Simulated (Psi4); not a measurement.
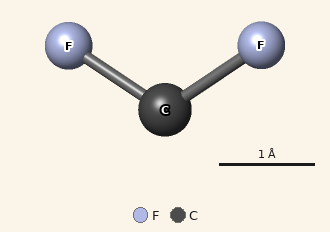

**Figure 1.** The structure (ball-and-stick view, seen at an oblique angle).

## CF2: energy and gradient calculation (part 1 of 2)

- system: CF2, SMILES F[C]F
- method: OREMP2/def2-SVP, RHF (Psi4 1.11)

The geometry comes from this level: GFN2-xTB.

Input (cf2.json)
```
{
  "schema_name": "qcschema_input",
  "schema_version": 1,
  "molecule": {
    "schema_name": "qcschema_molecule",
    "schema_version": 2,
    "symbols": ["F", "C", "F"],
    "geometry": [0.75010789, 1.95170914, 0.62884416, 0.61760029, -0.51434566, 0.28294869, -1.36770818, -1.43736348, -0.91179286],
    "molecular_charge": 0,
    "molecular_multiplicity": 1,
    "fix_symmetry": "c1"
  },
  "driver": "gradient",
  "model": {
    "method": "oremp2",
    "basis": "def2-SVP"
  },
  "keywords": {
    "scf_type": "pk",
    "cc_type": "conv",
    "guess": "huckel",
    "maxiter": 100
  }
}
```

Command:
```bash
psi4 --qcschema cf2.json -n 1 --memory 1600MB
```

Log
```
Psi4 1.11 release

gradient() will perform analytic gradient computation.

   => Loading Basis Set <=

    Name: DEF2-SVP
    Role: ORBITAL
    Keyword: BASIS

         ---------------------------------------------------------
                                   SCF
                              RHF Reference
                        1 Threads,   1525 MiB Core
         ---------------------------------------------------------

  ==> Geometry <==

    Molecular point group: c1
    Full point group: Cs

    Geometry (in Bohr), charge = 0, multiplicity = 1:

       Center              X                  Y                   Z               Mass
    ------------   -----------------  -----------------  -----------------  -----------------
         F            1.055189931977     1.888530762896     0.000000000000    18.998403162730
         C            0.772330936399    -0.589092898084    -0.000000000000    12.000000000000
         F           -1.543018890937    -1.516440818470     0.000000000000    18.998403162730

  Running in c1 symmetry.

  Rotational constants: A =      4.04077  B =      0.34546  C =      0.31825 [cm^-1]
  Rotational constants: A = 121139.25213  B =  10356.70158  C =   9541.00144 [MHz]
  Nuclear repulsion =   62.216772562637686

  Charge       = 0
  Multiplicity = 1
  Electrons    = 24
  Nalpha       = 12
  Nbeta        = 12

  ==> Algorithm <==

  SCF Algorithm Type is PK.
  DIIS enabled.
  MOM disabled.
  Fractional occupation disabled.
  Guess Type is HUCKEL.
  Energy threshold   = 1.00e-10
  Density threshold  = 1.00e-10
  Integral threshold = 1.00e-12

  ==> Primary Basis <==

  Basis Set: DEF2-SVP
    Blend: DEF2-SVP
    Number of shells: 18
    Number of basis functions: 42
    Number of Cartesian functions: 45
    Spherical Harmonics?: true
    Max angular momentum: 2

  ==> Integral Setup <==

  Using in-core PK algorithm.
   Calculation information:
      Number of atoms:                   3
      Number of AO shells:              18
      Number of primitives:             36
      Number of atomic orbitals:        45
      Number of basis functions:        42

      Integral cutoff                 1.00e-12
      Number of threads:                 1

  Performing in-core PK
  Using 816312 doubles for integral storage.
  We computed 14443 shell quartets total.
  Whereas there are 14706 unique shell quartets.

  ==> DiskJK: Disk-Based J/K Matrices <==

    J tasked:                  Yes
    K tasked:                  Yes
    wK tasked:                  No
    Memory [MiB]:             1144
    Schwarz Cutoff:          1E-12

  Minimum eigenvalue in the overlap matrix is 3.2749336943E-02.
  Reciprocal condition number of the overlap matrix is 1.0059072607E-02.
    Using symmetric orthogonalization.

  ==> Pre-Iterations <==

   -------------------------------------------------------
    Irrep   Nso     Nmo     Nalpha   Nbeta   Ndocc  Nsocc
   -------------------------------------------------------
     A         42      42      12      12      12       0
   -------------------------------------------------------
    Total      42      42      12      12      12       0
   -------------------------------------------------------

  ==> Iterations <==

                        Total Energy        Delta E     RMS |[F,P]|

   @RHF iter   1:  -235.99918178329722   -2.35999e+02   3.18751e-02 ADIIS/DIIS
   @RHF iter   2:  -236.41394309354234   -4.14761e-01   6.40012e-03 ADIIS/DIIS
   @RHF iter   3:  -236.44099950022940   -2.70564e-02   2.84505e-03 ADIIS/DIIS
   @RHF iter   4:  -236.44658224882338   -5.58275e-03   7.67431e-04 ADIIS/DIIS
   @RHF iter   5:  -236.44736727469916   -7.85026e-04   2.35422e-04 ADIIS/DIIS
   @RHF iter   6:  -236.44750932219421   -1.42047e-04   6.64144e-05 DIIS
   @RHF iter   7:  -236.44752121816541   -1.18960e-05   6.47118e-06 DIIS
   @RHF iter   8:  -236.44752133416560   -1.16000e-07   1.39336e-06 DIIS
   @RHF iter   9:  -236.44752133996116   -5.79556e-09   3.32662e-07 DIIS
   @RHF iter  10:  -236.44752134013612   -1.74964e-10   1.45776e-07 DIIS
   @RHF iter  11:  -236.44752134015559   -1.94689e-11   2.84964e-08 DIIS
   @RHF iter  12:  -236.44752134015735   -1.76215e-12   4.90386e-09 DIIS
   @RHF iter  13:  -236.44752134015738   -2.84217e-14   8.28730e-10 DIIS
   @RHF iter  14:  -236.44752134015744   -5.68434e-14   1.45315e-10 DIIS
   @RHF iter  15:  -236.44752134015721    2.27374e-13   3.97808e-11 DIIS
  Energy and wave function converged.

  ==> Post-Iterations <==

    Orbital Energies [Eh]
    ---------------------

    Doubly Occupied:

       1A    -26.380706     2A    -26.380596     3A    -11.469641
       4A     -1.710544     5A     -1.655825     6A     -0.951334
       7A     -0.838179     8A     -0.792025     9A     -0.775306
      10A     -0.711909    11A     -0.708717    12A     -0.450187

    Virtual:

      13A      0.083453    14A      0.311167    15A      0.362545
      16A      0.521659    17A      0.651247    18A      0.657613
      19A      0.727907    20A      1.342469    21A      1.361280
      22A      1.403835    23A      1.438943    24A      1.500372
      25A      1.581140    26A      1.846430    27A      1.888120
      28A      1.918894    29A      1.935361    30A      2.034164
      31A      2.212735    32A      2.342483    33A      3.364151
      34A      3.368076    35A      3.373073    36A      3.392015
      37A      3.485866    38A      3.588696    39A      3.732818
      40A      3.824165    41A      4.191929    42A      4.207080

    Final Occupation by Irrep:
              A
    DOCC [    12 ]
    NA   [    12 ]
    NB   [    12 ]

  @RHF Final Energy:  -236.44752134015721

   => Energetics <=

    Nuclear Repulsion Energy =             62.2167725626376864
    One-Electron Energy =                -451.6786498384018387
    Two-Electron Energy =                 153.0143559356069431
    Total Energy =                       -236.4475213401572091

Computation Completed

Properties will be evaluated at   0.000000,   0.000000,   0.000000 [a0]

Properties computed using the SCF density matrix

 Multipole Moments:

 ------------------------------------------------------------------------------------
     Multipole            Electronic (a.u.)      Nuclear  (a.u.)        Total (a.u.)
 ------------------------------------------------------------------------------------

 L = 1.  Multiply by 2.5417464519 to convert [e a0] to [Debye]
 Dipole X            :         -0.4770836            0.2435250           -0.2335586
 Dipole Y            :          0.3646474           -0.1857479            0.1788996
 Dipole Z            :          0.0000000           -0.0000000            0.0000000
 Magnitude           :                                                    0.2942017

 ------------------------------------------------------------------------------------

	total time  =          0 seconds =       0.00 minutes
 MINTS: Wrapper to libmints.

   Calculation information:
      Number of threads:                 1
      Number of atoms:                   3
      Number of AO shells:              18
      Number of SO shells:              18
      Number of primitives:             36
      Number of atomic orbitals:        45
      Number of basis functions:        42

      Number of irreps:                  1
      Integral cutoff                 1.00e-12
      Number of functions per irrep: [  42 ]

 OEINTS: Overlap, kinetic, potential, dipole, and quadrupole integrals
         stored in file 35.

      Computing two-electron integrals...done
      Computed 203051 non-zero two-electron integrals.
        Stored in file 33.

  Module OCC Options:
  ----------------------------------------------------------------------------
  ACTIVE                        => (empty)
  BASIS_RELATIVISTIC            => (empty)
  BENCH                         => (empty)
  CACHELEVEL                    => (empty)
  CCL_ENERGY                    => (empty)
  CC_MAXITER                    => (empty)
  CC_TYPE                       => CONV            !
  CEPA_OS_SCALE                 => (empty)
  CEPA_SOS_SCALE                => (empty)
  CEPA_SS_SCALE                 => (empty)
  CEPA_TYPE                     => (empty)
  CI_TYPE                       => (empty)
  CUBEPROP_BASIS_FUNCTIONS      => (empty)
  CUBEPROP_FILEPATH             => (empty)
  CUBEPROP_ISOCONTOUR_THRESHOLD => (empty)
  CUBEPROP_ORBITALS             => (empty)
  CUBEPROP_TASKS                => (empty)
  CUBIC_BASIS_TOLERANCE         => (empty)
  CUBIC_BLOCK_MAX_POINTS        => (empty)
  CUBIC_GRID_OVERAGE            => (empty)
  CUBIC_GRID_SPACING            => (empty)
  CUTOFF                        => (empty)
  DDX                           => (empty)
  DEBUG                         => (empty)
  DERTYPE                       => FIRST           !
  DF_BASIS_CC                   => (empty)
  DIE_IF_NOT_CONVERGED          => (empty)
  DIIS_MAX_VECS                 => (empty)
  DIIS_MIN_VECS                 => (empty)
  DKH_ORDER                     => (empty)
  DOCC                          => (empty)
  DO_DIIS                       => (empty)
  DO_LEVEL_SHIFT                => (empty)
  DO_SCS                        => (empty)
  DO_SOS                        => (empty)
  E3_SCALE                      => (empty)
  EA_POLES                      => (empty)
  EKT_EA                        => (empty)
  EKT_IP                        => (empty)
  EP_EA_POLES                   => (empty)
  EP_IP_POLES                   => (empty)
  EP_MAXITER                    => (empty)
  EXTERNAL_POTENTIAL_SYMMETRY   => (empty)
  E_CONVERGENCE                 => 1e-08           !
  FREEZE_CORE                   => (empty)
  FREEZE_CORE_POLICY            => (empty)
  FROZEN_DOCC                   => (empty)
  FROZEN_UOCC                   => (empty)
  INTEGRAL_PACKAGE              => (empty)
  IP_POLES                      => (empty)
  LEVEL_SHIFT                   => (empty)
  LITERAL_CFOUR                 => (empty)
  LS_THC_BASIS_TOLERANCE        => (empty)
  LS_THC_DF                     => (empty)
  LS_THC_PRUNING_SCHEME         => (empty)
  LS_THC_RADIAL_POINTS          => (empty)
  LS_THC_SPHERICAL_POINTS       => (empty)
  LS_THC_S_EPSILON              => (empty)
  LS_THC_WEIGHTS_TOLERANCE      => (empty)
  MAT_NUM_COLUMN_PRINT          => (empty)
  MAX_MOGRAD_CONVERGENCE        => (empty)
  MAX_RADIAL_MOMENT             => (empty)
  MBIS_D_CONVERGENCE            => (empty)
  MBIS_MAXITER                  => (empty)
  MBIS_PRUNING_SCHEME           => (empty)
  MBIS_RADIAL_POINTS            => (empty)
  MBIS_SPHERICAL_POINTS         => (empty)
  MOGRAD_DAMPING                => (empty)
  MOLDEN_WITH_VIRTUAL           => (empty)
  MO_MAXITER                    => (empty)
  MO_READ                       => (empty)
  MO_STEP_MAX                   => (empty)
  MO_WRITE                      => (empty)
  MP2_OS_SCALE                  => (empty)
  MP2_SOS_SCALE                 => (empty)
  MP2_SOS_SCALE2                => (empty)
  MP2_SS_SCALE                  => (empty)
  MP2_TYPE                      => (empty)
  MP_TYPE                       => (empty)
  NAT_ORBS                      => (empty)
  NUM_FROZEN_DOCC               => (empty)
```

Cost: the Psi4 run behind this (3 atoms in its input) needed 5.1 s of wall time on one thread of Intel Xeon Platinum 8488C (Sapphire Rapids). The host was shared with other jobs.
